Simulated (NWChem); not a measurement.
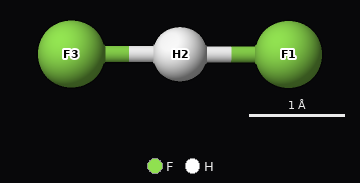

The input geometry (ball-and-stick view, seen on its broad side; atoms are numbered from 1 in the order of the input). Bond lengths as drawn: F–H 1.14 Å.

Single-point calculation of HF2 (charge −1)

- system: HF2, charge −1, SMILES F[H-]F
- method: CCSD(T)/pcseg-1, RHF (NWChem 7.3.0)

Input
```
start f2h
title "F2H"
memory stack 880 mb heap 220 mb global 1100 mb
charge -1

geometry units au noautosym nocenter noautoz
  F   -1.83908146   0.65082168  -0.92785553
  H    0.00000000   0.00000000   0.00000000
  F    1.83908146  -0.65082168   0.92785553
end

basis spherical bse
  * library pcseg-1
end

scf
  thresh 1e-08
  maxiter 80
  noprint "final vectors analysis"
end

ccsd
  freeze core 2
  maxiter 60
end

task ccsd(t)
```

Hardware: 1 thread of AMD EPYC (Zen 4), 16 GiB of memory available, shared host.

Command:
```bash
nwchem f2h.nw > f2h.out
```

Log
```
Northwest Computational Chemistry Package (NWChem) 7.3.0
             --------------------------------------------------------

           Job information
           ---------------

    nwchem branch   = 7.3.0
    use scalapack   = T
    input           = f2h.nw
    prefix          = f2h.
    data base       = ./f2h.db
    status          = startup
    nproc           =        1

           Memory information
           ------------------

    heap     =     28835840 doubles =      220.0 Mbytes
    stack    =    115343357 doubles =      880.0 Mbytes
    global   =    144179200 doubles =     1100.0 Mbytes (distinct from heap & stack)
    total    =    288358397 doubles =     2200.0 Mbytes
    verify   = yes
    hardfail = no

           Directory information
           ---------------------

  0 permanent = .
  0 scratch   = .

                                NWChem Input Module
                                -------------------

                                        F2H
                                        ---

                             Geometry "geometry" -> ""
                             -------------------------

 Output coordinates in a.u. (scale by  1.000000000 to convert to a.u.)

  No.       Tag          Charge          X              Y              Z
 ---- ---------------- ---------- -------------- -------------- --------------
    1 F                    9.0000    -1.83908146     0.65082168    -0.92785553
    2 H                    1.0000     0.00000000     0.00000000     0.00000000
    3 F                    9.0000     1.83908146    -0.65082168     0.92785553

      Atomic Mass
      -----------

      F                 18.998400
      H                  1.007825

 Effective nuclear repulsion energy (a.u.)      27.0801256515

            Nuclear Dipole moment (a.u.)
            ----------------------------
        X                 Y               Z
 ---------------- ---------------- ----------------
     0.0000000000     0.0000000000     0.0000000000

            XYZ format geometry
            -------------------
     3
 geometry
 F                    -0.97320007     0.34440003    -0.49100004
 H                     0.00000000     0.00000000     0.00000000
 F                     0.97320007    -0.34440003     0.49100004

 Summary of "ao basis" -> "" (spherical)
 ------------------------------------------------------------------------------
       Tag                 Description            Shells   Functions and Types
 ---------------- ------------------------------  ------  ---------------------
 *                          pcseg-1                   on all atoms

                      Basis "ao basis" -> "ao basis" (spherical)
                      -----
  [basis functions not shown]

 Summary of "ao basis" -> "ao basis" (spherical)
 ------------------------------------------------------------------------------
       Tag                 Description            Shells   Functions and Types
 ---------------- ------------------------------  ------  ---------------------
 F                          pcseg-1                  6       14   3s2p1d
 H                          pcseg-1                  3        5   2s1p

                                 NWChem SCF Module
                                 -----------------

                                        F2H

  ao basis        = "ao basis"
  functions       =    33
  atoms           =     3
  closed shells   =    10
  open shells     =     0
  charge          =  -1.00
  wavefunction    = RHF
  input vectors   = atomic
  output vectors  = ./f2h.movecs
  use symmetry    = F
  symmetry adapt  = F

 Summary of "ao basis" -> "ao basis" (spherical)
 ------------------------------------------------------------------------------
       Tag                 Description            Shells   Functions and Types
 ---------------- ------------------------------  ------  ---------------------
 F                          pcseg-1                  6       14   3s2p1d
 H                          pcseg-1                  3        5   2s1p

 Forming initial guess at       0.0s

      Superposition of Atomic Density Guess
      -------------------------------------

 Sum of atomic energies:        -199.19544654

 Renormalizing density from      19.00 to     20

      Non-variational initial energy
      ------------------------------

 Total energy =    -204.916162
 1-e energy   =    -350.028664
 2-e energy   =     118.032376
 HOMO         =      -0.075492
 LUMO         =       0.528994

 Starting SCF solution at       0.1s

 ----------------------------------------------
         Quadratically convergent ROHF

 Convergence threshold     :          1.000E-08
 Maximum no. of iterations :           80
 Final Fock-matrix accuracy:          1.000E-10
 ----------------------------------------------

              iter       energy          gnorm     gmax       time
             ----- ------------------- --------- --------- --------
                 1     -199.3683455313  1.26D+00  4.30D-01      0.1
                 2     -199.4276854790  1.66D-01  1.00D-01      0.1
                 3     -199.4290331230  3.24D-02  1.19D-02      0.1
                 4     -199.4290851629  8.18D-04  3.08D-04      0.2
                 5     -199.4290851987  4.45D-07  1.87D-07      0.3
                 6     -199.4290851987  7.35D-10  2.79D-10      0.4

       Final RHF  results
       ------------------

         Total SCF energy =   -199.429085198670
      One-electron energy =   -340.830248747136
      Two-electron energy =    114.321037897004
 Nuclear repulsion energy =     27.080125651462

        Time for solution =      0.3s

             Final eigenvalues
             -----------------

              1
    1  -25.8986
    2  -25.8986
    3   -1.2350
    4   -1.1888
    5   -0.4437
    6   -0.3058
    7   -0.3058
    8   -0.2812
    9   -0.2812
   10   -0.2553
   11    0.5279
   12    1.0609
   13    1.5368
   14    1.5368
   15    1.6541
   16    1.6765
   17    1.6765
   18    1.6799
   19    2.1722
   20    2.2930

 center of mass
 --------------
 x =   0.00000000 y =   0.00000000 z =   0.00000000

 moments of inertia (a.u.)
 ------------------
          48.806309909785          45.478905122181         -64.837811819607
          45.478905122181         161.225609003755          22.945070424428
         -64.837811819607          22.945070424428         144.607821549281

  Mulliken analysis of the total density
  --------------------------------------

    Atom       Charge   Shell Charges
 -----------   ------   -------------------------------------------------------
    1 F    9     9.73   2.00  0.92  1.03  3.42  2.35  0.00
    2 H    1     0.54   0.43  0.02  0.09
    3 F    9     9.73   2.00  0.92  1.03  3.42  2.35  0.00

       Multipole analysis of the density wrt the origin
       ------------------------------------------------

     L   x y z        total         open         nuclear
     -   - - -        -----         ----         -------
     0   0 0 0     -1.000000      0.000000     19.000000

     1   1 0 0      0.000000      0.000000      0.000000
     1   0 1 0      0.000000      0.000000      0.000000
     1   0 0 1      0.000000      0.000000      0.000000

     2   2 0 0    -13.732663      0.000000     60.879971
     2   1 1 0      1.751720      0.000000    -21.544454
     2   1 0 1     -2.497371      0.000000     30.715234
     2   0 2 0     -9.402586      0.000000      7.624239
     2   0 1 1      0.883780      0.000000    -10.869633
     2   0 0 2    -10.042657      0.000000     15.496486

                   Four-Index Transformation
                   -------------------------
          Number of basis functions:             33
          Number of shells:                      15
          Number of occupied orbitals:           10
          Number of occ. correlated orbitals:     8
          Block length:                          16
          Superscript MO index range:      3 -   10
          Subscript MO index range:        3 -   33
          MO coefficients read from:  ./f2h.movecs
          Number of operator matrices in core:   72
          Half-transformed integrals produced

     Pass:    1     Index range:    3  -   10     Time:      0.07
 ------------------------------------------
 MP2 Energy (coupled cluster initial guess)
 ------------------------------------------
 Reference energy:           -199.429085198669611
 MP2 Corr. energy:             -0.403534627000558
 Total MP2 energy:           -199.832619825670179

 ****************************************************************************
              the segmented parallel ccsd program:    1 nodes
 ****************************************************************************

 level of theory    ccsd(t)
 number of core         2
 number of occupied     8
 number of virtual     23
 number of deleted      0
 total functions       33
 number of shells      15
 basis label          566

   ***** ccsd parameters *****
   iprt   =     0
   convi  =  0.100E-05
   maxit  =    60
   mxvec  =     5
 memory            144175948
  Using  1 OpenMP thread(s) in CCSD
  Failed reading restart vector from ./f2h.t2
  Using MP2 initial guess vector

 iter     correlation     delta       rms       T2     Non-T2      Main
             energy      energy      error      ampl     ampl      Block
                                                time     time      time
   1     -0.3976479166 -3.976D-01  2.488D-02     0.11     0.00     0.10
   2     -0.4036320861 -5.984D-03  3.229D-02     0.11     0.00     0.10
   3     -0.4040640489 -4.320D-04  2.894D-03     0.11     0.00     0.10
   4     -0.4046730781 -6.090D-04  4.428D-04     0.11     0.00     0.10
   5     -0.4047100627 -3.698D-05  3.319D-04     0.11     0.00     0.10
   6     -0.4047083887  1.674D-06  3.764D-05     0.11     0.00     0.10
   7     -0.4047082451  1.436D-07  4.250D-06     0.11     0.00     0.10
   8     -0.4047076581  5.870D-07  1.410D-06     0.11     0.00     0.10
   9     -0.4047076754 -1.735D-08  7.537D-07     0.11     0.00     0.10
                  *************converged*************

 -----------
 CCSD Energy
 -----------
 Reference energy:            -199.429085198669611
 CCSD corr. energy:             -0.404707675423591
 Total CCSD energy:           -199.833792874093206

 --------------------------------
 Spin Component Scaled (SCS) CCSD
 --------------------------------
 Same spin contribution:                 -0.098731641969415
 Same spin scaling factor:                1.130000000000000
 Opposite spin contribution:             -0.305976033454176
 Opposite spin scaling fact.:             1.270000000000000
 SCS-CCSD correlation energy:            -0.500156317912242
 Total SCS-CCSD energy:                -199.929241516581840
 memory            144175948

*********triples calculation*********

nkpass=    1; nvpass=    1; memdrv=          30682; memtrn=         412982; memavail=      144175748
 memory available/node                      144175748
 total number of virtual orbitals        23
 number of virtuals per integral pass    23
 number of integral evaluations           1
 number of occupied per triples pass      8
 number of triples passes                 1

 commencing integral evaluation        1 at           1.08
  symmetry use  F
 commencing triples evaluation - blocking       1
 Time for integral evaluation pass     1        0.11
 Time for triples evaluation pass      1        0.13

 pseudo-e(mp4)  -0.40518644426120E-02
 pseudo-e(mp5)   0.47124451735767E-03
        e(t)    -0.35806199252543E-02

 --------------
 CCSD(T) Energy
 --------------
 Reference energy:                    -199.429085198669611

 CCSD corr. energy:                     -0.404707675423591
 T(CCSD) corr. energy:                  -0.004051864442612
 Total CCSD+T(CCSD) energy:           -199.837844738535807

 CCSD corr. energy:                     -0.404707675423591
 (T) corr. energy:                      -0.003580619925254
 Total CCSD(T) energy:                -199.837373494018465

 routine      calls  cpu(0)   cpu-min  cpu-ave  cpu-max   i/o
 aoccsd          1     0.00     0.00     0.00     0.00    0.00
 iterdrv         1     0.00     0.00     0.00     0.00    0.00
 pampt           9     0.01     0.01     0.01     0.01    0.00
 t2pm            9     0.01     0.01     0.01     0.01    0.00
 sxy             9     0.01     0.01     0.01     0.01    0.00
 ints       128448     0.76     0.76     0.76     0.76    0.00
 t2eri        1080     0.09     0.09     0.09     0.09    0.00
 idx2         1080     0.04     0.04     0.04     0.04    0.00
 idx34           9     0.01     0.01     0.01     0.01    0.00
 ht2pm           9     0.02     0.02     0.02     0.02    0.00
 itm             9     0.05     0.05     0.05     0.05    0.00
 pdiis           9     0.00     0.00     0.00     0.00    0.00
 triples         1     0.00     0.00     0.00     0.00    0.00
 rdtrpo          1     0.00     0.00     0.00     0.00    0.00
 trpmos          1     0.11     0.11     0.11     0.11    0.00
 trpdrv          1     0.02     0.02     0.02     0.02    0.00
 dovvv       13248     0.05     0.05     0.05     0.05    0.00
 doooo       13248     0.02     0.02     0.02     0.02    0.00
 tengy       11776     0.03     0.03     0.03     0.03    0.00
 Total                 1.23     1.23     1.23     1.23    0.00

 Task  times  cpu:        1.7s     wall:        1.7s
 Total times  cpu:        1.7s     wall:        1.7s
```

Key numbers

```json
{"quantity": "outcome", "value": "converged"}
{"quantity": "total energy", "value": "−199.837373 hartree"}
{"quantity": "SCF energy", "value": "−199.429085 hartree"}
{"quantity": "MP2 energy", "value": "−199.832620 hartree"}
{"quantity": "CCSD energy", "value": "−199.833793 hartree"}
{"quantity": "correlation energy", "value": "−0.408288 hartree"}
{"quantity": "(T) correction", "value": "−0.003581 hartree"}
{"quantity": "basis functions", "value": "33"}
{"quantity": "wall time", "value": "2.2 s"}
{"quantity": "peak memory", "value": "0.1 GiB"}
```
